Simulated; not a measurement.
# Cu(111) / 1 layer Ru(0001) / Cu(111): resistance against film thickness, part 2 of 2

Aim: what a thin film of another metal adds to the resistance, first Cu(111) / 1 layer Ru(0001) / Cu(111).

unnamed code; plane-wave DFT, PBE, PAW files; ballistic transport by layer matching (Landauer), zero bias; PAW set soft_1 (the session's first sound run).

So far. Step 2 (With 1 layer): The lead's potential steps by 7.5 meV from period to period, small in itself. The program estimates the junction's conductance to 3.3 % from the k-mesh, 1 % from the leads' distance from neutral and 1.7 % from their steps. Step 3 (With 3 layers, film layers 3): The conductance of the junction is 7.7e14 S/m², 2.7 % under the 7.9e14 S/m² of the last finished run, within the error estimates, leads' steps apart, of 3.3 and 3.6 %.

## (4) With 5 layers, k-mesh 17×17×1, film layers 5

The stack now holds 5 film layers; the k-mesh follows the cell, and the energies span -0.27 to 0.27 eV.

System of this step: Cu(111) / 5 layers Ru(0001) / Cu(111). The cell holds 13 atoms: 8 Cu and 5 Ru. Cell: a = 2.556 Å, b = 2.556 Å, c = 28.692 Å, α = 90.0°, β = 90.0°, γ = 120.0°. It derives from Cu and Ru. Regions: lead, 8 atoms (8 Cu); films, 5 atoms (5 Ru). The structure is stacked along c, and the current runs across the ab planes.

The input, input.yaml:

```yaml
crystal:
  lattice:
    - [2.5561627297, 0.0, 0.0]
    - [-1.2780813649, 2.2137018601, 0.0]
    - [0.0, 0.0, 28.6915272122]
  atoms:
    - { symbol: Cu, position: [0.0, 0.0, 0.0363713321] }
    - { symbol: Cu, position: [0.3333333333, 0.6666666667, 0.1091139963] }
    - { symbol: Cu, position: [0.6666666667, 0.3333333333, 0.1818566605] }
    - { symbol: Cu, position: [0.0, 0.0, 0.2545993247] }
    - { symbol: Ru, position: [0.3333333333, 0.6666666667, 0.3327765254] }
    - { symbol: Ru, position: [0.6666666667, 0.3333333333, 0.4163882627] }
    - { symbol: Ru, position: [0.3333333333, 0.6666666667, 0.5] }
    - { symbol: Ru, position: [0.6666666667, 0.3333333333, 0.5836117373] }
    - { symbol: Ru, position: [0.3333333333, 0.6666666667, 0.6672234746] }
    - { symbol: Cu, position: [0.6666666667, 0.3333333333, 0.7454006753] }
    - { symbol: Cu, position: [0.0, 0.0, 0.8181433395] }
    - { symbol: Cu, position: [0.3333333333, 0.6666666667, 0.8908860037] }
    - { symbol: Cu, position: [0.6666666667, 0.3333333333, 0.9636286679] }
kpoints:
  mp_grid: { grid: [17, 17, 1] }
hamiltonian:
  xc: pbe
  pseudopotentials: { kind: paw, paw: { folder: soft_1 } }
scf:
  occupations: { method: fermi_dirac, width: 0.1 }
output:
  transmission:
    leads: [[0, 1]]
    kmesh: [32, 32]
    e_range: [-0.27, 0.27]
    de: 0.036
  write_potential: true
  write_density: true
  volumetric_format: npy
```

The run is started by

```sh
> dft run input.yaml --threads 4 --pin off --max-ram 8192MiB --backend cpu --events-out ev --progress --plain --runs-dir out
```

Numbers of over 12 decimals in the logs are rounded to 6 here.

Log:

```text
[...]
Crystal: 13 atoms, lattice volume = 162.353 Å³
Basis set: ecut = 420 eV, 3245 PW (Γ)
Bands: 140, of which v1, the nominal top of the filled ones, is band 116 counted from 1 (115 counted from 0)
Symmetry: 6 space group operations
[...]
k-points: 33 of 289 (time reversal used)
[...]
--- Transmission ---
  basis      : 55 plane waves across, 50 finite elements along
  points     : 102, standing for a mesh of 32 x 32
[...]
filled         : 21.2 meV over the level at which it is neutral
    channels       : 7.880859e-1 a spin
[...]
slowest decay  : 0.0539 /Å at (0.0938, 0.0000)
  junction   : crystal 0 to crystal 0, 0.70 to 27.30 Å
    transmission   : 4.477587e-1 a spin
[...]
resistance     : 6.1696e-4 Ω µm² beyond half of each lead's own
[key lines of the parts left out:]
SCF converged after 16 iterations
Free energy (F): -82392.978701 eV
Fermi energy:    19.285715 eV
```

Wall time 91 s (4 threads of Intel Xeon Platinum 8259CL at 2.50GHz (Skylake/Cascade Lake), shared host); peak memory 1.1 GiB; 5.6 min of CPU time.

Numbers from this step:

| Quantity | Value |
| --- | --- |
| free energy | -82392.9787 eV |
| energy at zero smearing | -82392.8331 eV |
| Fermi energy | 19.29 eV |
| lead conductance per cell | 0.7897 G₀ |
| conductance of the junction | 6.49e14 S/m² |
| junction conductance per cell | 0.4737 G₀ |
| estimated errors of the junction's conductance | 0.4, 0, 5.6, 5.9, 1.7 % (energy step, band edges, k-mesh, leads' steps, distance from neutral) |
| area resistance that the stack adds (contact term taken off, spin by spin) | 0.6170 fΩ m² |

Per spin. The transmission, zone mean by energy, zero at the Fermi level:

```tsv
energy (eV)	transmission, zone mean
-0.270	0.454
-0.234	0.450
-0.198	0.441
-0.162	0.483
-0.126	0.487
-0.090	0.506
-0.054	0.502
-0.018	0.487
0.018	0.448
0.054	0.460
0.090	0.473
0.126	0.493
0.162	0.521
0.198	0.538
0.234	0.549
0.270	0.543
```

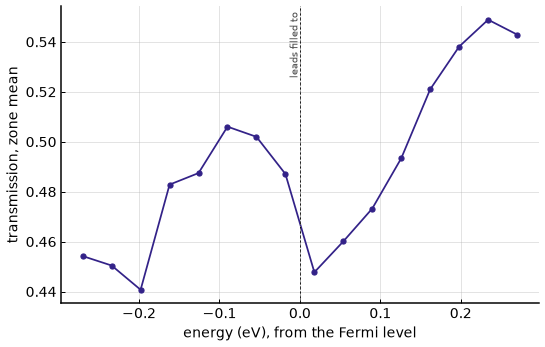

Transmission, zone mean against energy.

The conductance of the junction is 6.5e14 S/m², 16 % under the 7.7e14 S/m² of the last finished run.

## (5) With 7 layers, k-mesh 17×17×1, film layers 7

The stack now holds 7 film layers; the k-mesh follows the cell, and the energies span -0.27 to 0.27 eV.

System of this step: Cu(111) / 7 layers Ru(0001) / Cu(111). The cell holds 15 atoms: 8 Cu and 7 Ru. Its edges and angles: a = 2.556 Å, b = 2.556 Å, c = 33.489 Å, α = 90.0°, β = 90.0°, γ = 120.0°. It derives from Cu and Ru. Regions: lead, 8 atoms (8 Cu); films, 7 atoms (7 Ru). The structure is stacked along c, and the current runs across the ab planes.

input.yaml, the sections that differ from step 4:

```yaml
crystal:
  lattice:
    - [2.5561627297, 0.0, 0.0]
    - [-1.2780813649, 2.2137018601, 0.0]
    - [0.0, 0.0, 33.4894240839]
  atoms:
    - { symbol: Cu, position: [0.0, 0.0, 0.0311605557] }
    - { symbol: Cu, position: [0.3333333333, 0.6666666667, 0.0934816671] }
    - { symbol: Cu, position: [0.6666666667, 0.3333333333, 0.1558027785] }
    - { symbol: Cu, position: [0.0, 0.0, 0.2181238899] }
    - { symbol: Ru, position: [0.3333333333, 0.6666666667, 0.2851009534] }
    - { symbol: Ru, position: [0.6666666667, 0.3333333333, 0.3567339689] }
    - { symbol: Ru, position: [0.3333333333, 0.6666666667, 0.4283669845] }
    - { symbol: Ru, position: [0.6666666667, 0.3333333333, 0.5] }
    - { symbol: Ru, position: [0.3333333333, 0.6666666667, 0.5716330155] }
    - { symbol: Ru, position: [0.6666666667, 0.3333333333, 0.6432660311] }
    - { symbol: Ru, position: [0.3333333333, 0.6666666667, 0.7148990466] }
    - { symbol: Cu, position: [0.6666666667, 0.3333333333, 0.7818761101] }
    - { symbol: Cu, position: [0.0, 0.0, 0.8441972215] }
    - { symbol: Cu, position: [0.3333333333, 0.6666666667, 0.9065183329] }
    - { symbol: Cu, position: [0.6666666667, 0.3333333333, 0.9688394443] }
# kpoints, hamiltonian, scf, output: as in step 4
```

Log:

```text
[...]
Crystal: 15 atoms, lattice volume = 189.503 Å³
Basis set: ecut = 420 eV, 3789 PW (Γ)
Bands: 159, of which v1, the nominal top of the filled ones, is band 132 counted from 1 (131 counted from 0)
Symmetry: 6 space group operations
[...]
k-points: 33 of 289 (time reversal used)
[...]
--- Transmission ---
  basis      : 55 plane waves across, 61 finite elements along
  points     : 102, standing for a mesh of 32 x 32
[...]
filled         : 22.5 meV over the level at which it is neutral
    channels       : 7.880859e-1 a spin
[...]
slowest decay  : 0.0543 /Å at (0.0938, 0.0000)
  junction   : crystal 0 to crystal 0, 0.70 to 32.10 Å
    transmission   : 4.828565e-1 a spin
[...]
resistance     : 6.0688e-4 Ω µm² beyond half of each lead's own
[key lines of the parts left out:]
SCF converged after 17 iterations
Free energy (F): -94149.703187 eV
Fermi energy:    19.871497 eV
```

Elapsed: 2 min, on 4 threads; peak memory 1.4 GiB.

Numbers from this step:

```
free energy                                                                : -94149.7032 eV
energy at zero smearing                                                    : -94149.5269 eV
Fermi energy                                                               : 19.87 eV
step of the lead's potential                                               : 6.4 meV
lead conductance per cell                                                  : 0.7898 G₀
conductance of the junction                                                : 6.53e14 S/m²
junction conductance per cell                                              : 0.4768 G₀
estimated errors of the junction's conductance                             : 0.1, 0, 5, 5.5, 0.9 % (energy step, band edges, k-mesh, leads' steps, distance from neutral)
area resistance that the stack adds (contact term taken off, spin by spin) : 0.6069 fΩ m²
```

Per spin. Table of transmission, zone mean by energy, zero at the Fermi level:

```tsv
energy (eV)	transmission, zone mean
-0.270	0.389
-0.234	0.397
-0.198	0.412
-0.162	0.409
-0.126	0.437
-0.090	0.464
-0.054	0.470
-0.018	0.472
0.018	0.483
0.054	0.481
0.090	0.492
0.126	0.488
0.162	0.514
0.198	0.553
0.234	0.568
0.270	0.593
```

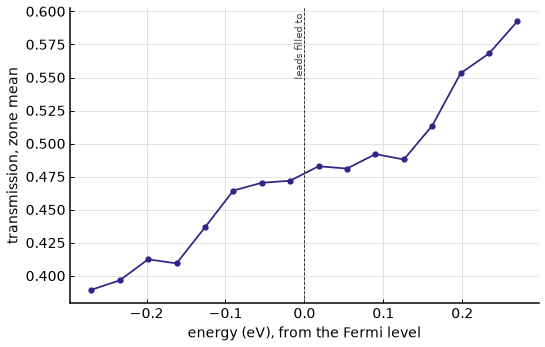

Transmission, zone mean, plotted against energy.

The conductance of the junction is 6.5e14 S/m², 0.67 % over the 6.5e14 S/m² of the last finished run, within the error estimates, leads' steps apart, of 5.6 and 5 %.

## (6) With 9 layers, k-mesh 17×17×1, film layers 9

The stack now holds 9 film layers; the k-mesh follows the cell, and the energies span -0.27 to 0.27 eV.

System of this step: Cu(111) / 9 layers Ru(0001) / Cu(111). The cell holds 17 atoms: 8 Cu and 9 Ru. Cell: a = 2.556 Å, b = 2.556 Å, c = 38.287 Å, α = 90.0°, β = 90.0°, γ = 120.0°. It derives from Cu and Ru. Regions: lead, 8 atoms (8 Cu); films, 9 atoms (9 Ru). The structure is stacked along c, and the current runs across the ab planes.

input.yaml, the sections that differ from step 5:

```yaml
crystal:
  lattice:
    - [2.5561627297, 0.0, 0.0]
    - [-1.2780813649, 2.2137018601, 0.0]
    - [0.0, 0.0, 38.2873209556]
  atoms:
    - { symbol: Cu, position: [0.0, 0.0, 0.0272557348] }
    - { symbol: Cu, position: [0.3333333333, 0.6666666667, 0.0817672043] }
    - { symbol: Cu, position: [0.6666666667, 0.3333333333, 0.1362786738] }
    - { symbol: Cu, position: [0.0, 0.0, 0.1907901433] }
    - { symbol: Ru, position: [0.3333333333, 0.6666666667, 0.2493741138] }
    - { symbol: Ru, position: [0.6666666667, 0.3333333333, 0.3120305854] }
    - { symbol: Ru, position: [0.3333333333, 0.6666666667, 0.3746870569] }
    - { symbol: Ru, position: [0.6666666667, 0.3333333333, 0.4373435285] }
    - { symbol: Ru, position: [0.3333333333, 0.6666666667, 0.5] }
    - { symbol: Ru, position: [0.6666666667, 0.3333333333, 0.5626564715] }
    - { symbol: Ru, position: [0.3333333333, 0.6666666667, 0.6253129431] }
    - { symbol: Ru, position: [0.6666666667, 0.3333333333, 0.6879694146] }
    - { symbol: Ru, position: [0.3333333333, 0.6666666667, 0.7506258862] }
    - { symbol: Cu, position: [0.6666666667, 0.3333333333, 0.8092098567] }
    - { symbol: Cu, position: [0.0, 0.0, 0.8637213262] }
    - { symbol: Cu, position: [0.3333333333, 0.6666666667, 0.9182327957] }
    - { symbol: Cu, position: [0.6666666667, 0.3333333333, 0.9727442652] }
# kpoints, hamiltonian, scf, output: as in step 5
```

Log:

```text
[...]
Crystal: 17 atoms, lattice volume = 216.652 Å³
Basis set: ecut = 420 eV, 4321 PW (Γ)
Bands: 178, of which v1, the nominal top of the filled ones, is band 148 counted from 1 (147 counted from 0)
Symmetry: 6 space group operations
[...]
k-points: 33 of 289 (time reversal used)
[...]
--- Transmission ---
  basis      : 55 plane waves across, 71 finite elements along
  points     : 102, standing for a mesh of 32 x 32
[...]
filled         : 23.3 meV over the level at which it is neutral
    channels       : 7.880859e-1 a spin
[...]
slowest decay  : 0.0546 /Å at (0.0938, 0.0000)
  junction   : crystal 0 to crystal 0, 0.70 to 36.90 Å
    transmission   : 4.639785e-1 a spin
[...]
resistance     : 6.6175e-4 Ω µm² beyond half of each lead's own
[key lines of the parts left out:]
SCF converged after 17 iterations
Free energy (F): -105906.410468 eV
Fermi energy:    20.306311 eV
```

Wall time 2.4 min (4 threads); peak memory 1.7 GiB.

This step gave:

* free energy: -105906.4105 eV
* energy at zero smearing: -105906.1902 eV
* Fermi energy: 20.31 eV
* step of the lead's potential: 5.3 meV
* conductance of the junction: 6.30e14 S/m²
* junction conductance per cell: 0.4603 G₀
* estimated errors of the junction's conductance: 0.1, 0, 6, 6, 0.2 % (energy step, band edges, k-mesh, leads' steps, distance from neutral)
* area resistance that the stack adds (contact term taken off, spin by spin): 0.6618 fΩ m²

Per spin. The transmission, zone mean by energy, zero at the Fermi level:

```tsv
energy (eV)	transmission, zone mean
-0.270	0.454
-0.234	0.484
-0.198	0.477
-0.162	0.478
-0.126	0.464
-0.090	0.484
-0.054	0.462
-0.018	0.451
0.018	0.464
0.054	0.475
0.090	0.470
0.126	0.485
0.162	0.488
0.198	0.520
0.234	0.542
0.270	0.576
```

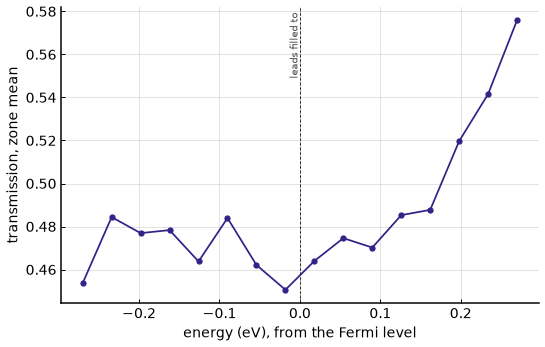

Transmission, zone mean, plotted against energy.

The conductance of the junction is 6.3e14 S/m², 3.5 % under the 6.5e14 S/m² of the last finished run, within the error estimates, leads' steps apart, of 5 and 6 %.

## (7) The ladder

Times are for 4 threads of Intel Xeon Platinum 8259CL at 2.50GHz (Skylake/Cascade Lake), shared host. The series side by side:

```tsv
no.	film layers	area resistance that the stack adds (contact term taken off, spin by spin) (fΩ m²)	conductance of the junction (S/m²)	time	memory (GiB)
1	1	0.3346	7.94e14	2 min	0.94
2	3	0.3694	7.73e14	97 s	1.2
3	5	0.6170	6.49e14	91 s	1.1
4	7	0.6069	6.53e14	2 min	1.4
5	9	0.6618	6.30e14	2.4 min	1.7
```

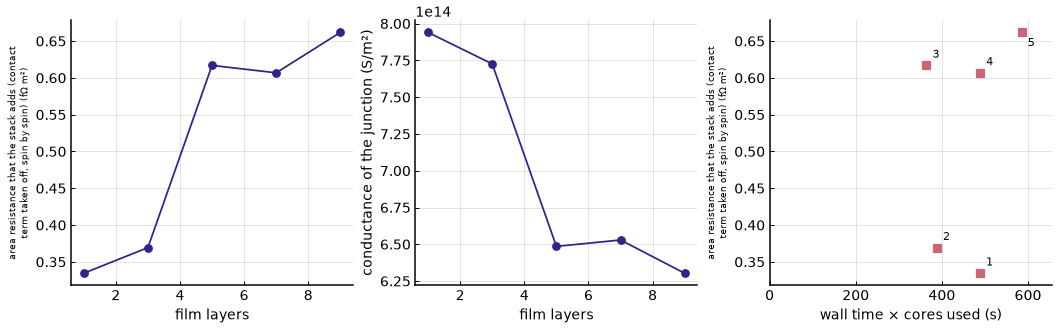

The series as plots; the last panel sets the first result against cost, with the runs numbered as in the table.

## (8) With 3 layers

This step: plane-wave DFT, PBE, PAW files; ballistic transport by layer matching (Landauer), zero bias; changed: output.transmission.e_range = [-0.1, 0.1], output.transmission.de = 0.035; PAW set soft_1.

System of this step: Cu(111) / 3 layers Ru(0001) / Cu(111). The cell holds 11 atoms: 8 Cu and 3 Ru. Its edges and angles: a = 2.556 Å, b = 2.556 Å, c = 23.894 Å, α = 90.0°, β = 90.0°, γ = 120.0°. It derives from Cu and Ru. Regions: lead, 8 atoms (8 Cu); films, 3 atoms (3 Ru). The structure is stacked along c, and the current runs across the ab planes.

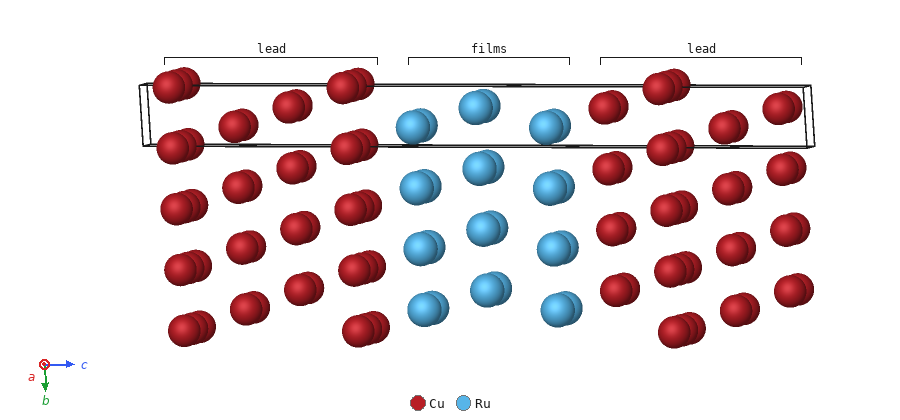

The cell of this step (copper red, ruthenium blue). 2×4×1 cells are drawn. Some periodic images of atoms are drawn too.

The input, input.yaml:

```yaml
crystal:
  lattice:
    - [2.5561627297, 0.0, 0.0]
    - [-1.2780813649, 2.2137018601, 0.0]
    - [0.0, 0.0, 23.8936303404]
  atoms:
    - { symbol: Cu, position: [0.0, 0.0, 0.0436747807] }
    - { symbol: Cu, position: [0.3333333333, 0.6666666667, 0.131024342] }
    - { symbol: Cu, position: [0.6666666667, 0.3333333333, 0.2183739034] }
    - { symbol: Cu, position: [0.0, 0.0, 0.3057234647] }
    - { symbol: Ru, position: [0.3333333333, 0.6666666667, 0.3995988302] }
    - { symbol: Ru, position: [0.6666666667, 0.3333333333, 0.5] }
    - { symbol: Ru, position: [0.3333333333, 0.6666666667, 0.6004011698] }
    - { symbol: Cu, position: [0.6666666667, 0.3333333333, 0.6942765353] }
    - { symbol: Cu, position: [0.0, 0.0, 0.7816260966] }
    - { symbol: Cu, position: [0.3333333333, 0.6666666667, 0.868975658] }
    - { symbol: Cu, position: [0.6666666667, 0.3333333333, 0.9563252193] }
kpoints:
  mp_grid: { grid: [17, 17, 2] }
hamiltonian:
  xc: pbe
  pseudopotentials: { kind: paw, paw: { folder: soft_1 } }
scf:
  occupations: { method: fermi_dirac, width: 0.1 }
output:
  transmission: { leads: [[0, 1]], kmesh: [32, 32], e_range: [-0.1, 0.1], de: 0.035 }
  write_potential: true
  write_density: true
  volumetric_format: npy
```

Log:

```text
[...]
Crystal: 11 atoms, lattice volume = 135.204 Å³
Basis set: ecut = 420 eV, 2689 PW (Γ)
Bands: 120, of which v1, the nominal top of the filled ones, is band 100 counted from 1 (99 counted from 0)
Symmetry: 6 space group operations
[...]
k-points: 66 of 578 (time reversal used)
[...]
SCF iter   1: F=—  HF=-70644.045111 eV  |F-HF|=—  |Δ(HF+E_count)|=         —  Δρ=1.91e-1  dr2=4.98e1  ethr=3.10e-3  ⟨swp⟩=4.2  Hψ=23252  notcnv=0  defer=136
[...]
SCF iter  15: F=-70636.265335 eV  HF=-70636.265335 eV  |F-HF|=5.48e-8  |Δ(HF+E_count)|=   8.45e-9  Δρ=3.85e-6  dr2=4.71e-8  ethr=5.00e-11  ⟨swp⟩=8.0  Hψ=22465  notcnv=0
SCF 1 converged in 15 iterations: F = -70636.265335 eV  dr2 = 4.71e-8
[...]
transmission: 411 of 4080 steps passed
transmission: 819 of 4080 steps passed
[...]
transmission: 4080 of 4080 steps passed
SCF converged after 15 iterations
Free energy (F): -70636.265335 eV
[...]
Internal energy: -70636.048743 eV  (E = F + TS)
E sigma→0 (E₀):  -70636.157039 eV
Entropy (-TS):   -0.216591 eV (-19.690 meV/atom)
Fermi energy:    18.457621 eV
[...]
--- Band table (eV; the first three rows and the last of 66) ---
  k-point 0: bands = [... 96 lower, 16.5866, 16.5866, 16.7164, 16.7164, 16.7946, 16.7946, 17.1623, 17.4033, ... 16 higher]
  k-point 1: bands = [... 96 lower, 16.5589, 16.5973, 16.5973, 16.7133, 16.7133, 16.7953, 16.7953, 17.6256, ... 16 higher]
  k-point 2: bands = [... 96 lower, 16.5176, 16.6127, 16.6739, 16.7253, 16.7848, 16.7993, 17.3601, 17.6706, ... 16 higher]
  k-point 65: bands = [... 96 lower, 18.5998, 19.0230, 19.3625, 21.1738, 21.1814, 21.3169, 21.5361, 21.8911, ... 16 higher]
--- Transmission ---
  basis      : 55 plane waves across, 40 finite elements along
  points     : 102, standing for a mesh of 32 x 32
[...]
channels       : 7.880859e-1 a spin
    conductance    : none, the energies end too early or step too widely for 300 K: set another output.transmission.e_range or a lower de, or, where they end at an eighth of basis.ecutwfc, a higher one
    slowest decay  : 0.0475 /Å at (0.0938, 0.0000)
  junction   : crystal 0 to crystal 0, 0.70 to 22.50 Å
    transmission   : 5.676236e-1 a spin
[...]
```

Wall time 77 s (4 threads); peak memory 1.2 GiB.

Numbers from this step:

```
free energy                  : -70636.2653 eV
energy at zero smearing      : -70636.1570 eV
Fermi energy                 : 18.46 eV
step of the lead's potential : 6.3 meV
```

Per spin. Transmission, zone mean against energy, zero at the Fermi level:

```tsv
energy (eV)	transmission, zone mean
-0.1000	0.525
-0.0650	0.545
-0.0300	0.573
0.0050	0.568
0.0400	0.566
0.0750	0.566
```

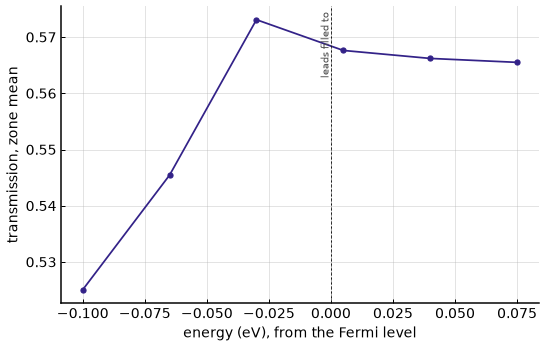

Transmission, zone mean, plotted against energy.

With these settings the solved energies don't cover or resolve the Fermi function, so the program prints no conductance.

## (9) Outcome

| Property | Result |
| --- | --- |
| area resistance, 1 layer | 0.335 fΩ m² |
| area resistance, 3 layers | 0.369 fΩ m² |
| area resistance, 5 layers | 0.617 fΩ m² |
| area resistance, 7 layers | 0.607 fΩ m² |
| area resistance, 9 layers | 0.662 fΩ m² |

**Reading.** The stack adds 0.33 fΩ m² with 1 layer and 0.66 fΩ m² with 9. From 3 to 9 layers it grows by 79 %; nothing scatters inside a perfect film, so this is no ohmic growth, and the error estimates, with the leads' steps, cover part of it. Atoms sit on ideal sites and aren't relaxed. Ru(0001) is compressed by 5.5 % in plane to fit Cu(111).

[Logs are printed without paths, hosts, clocks, repeated set-up lines and the standing remarks that a program may print on its own settings, such as how far it seeks lower states.]

[Hosts, paths, dates, database ids (printed as entryN), source tags and the programs' standing remarks are cut or masked in the printed files.]
